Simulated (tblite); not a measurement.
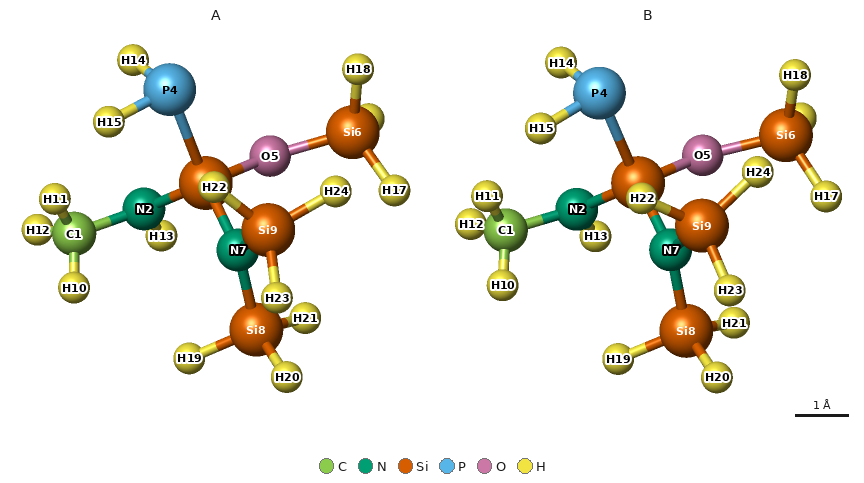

Two geometries of CH₁₅N₂OPSi₄, drawn at one scale. One is the start of a relaxation, the other its converged end. A ball-and-stick model, seen at a tilt.

Computed with GFN2-xTB geometry optimisation, gas phase in tblite. 

**Which of the two is the end point?**

Structure B is the relaxed one. Over 96 geometry steps the energy falls by 0.61 kcal/mol. An H atom moves most after the best rigid fit: 0.43 Å. Largest moves by element: H 0.43 Å, P 0.10 Å, C 0.10 Å, Si 0.09 Å, O 0.02 Å, N 0.02 Å. Some distances before and after: H–N 0.993 → 1.009 Å, H–Si 1.446 → 1.460 Å, C–N 1.457 → 1.443 Å, C–H 1.084 → 1.096 Å. Bond angles that change, for instance: P–Si–N 111.4° → 109.3°, Si–N–Si 120.1° → 118.0°. Cost: 2.2 s on 1 thread of Intel(R) Xeon(R) Platinum 8488C (shared host).
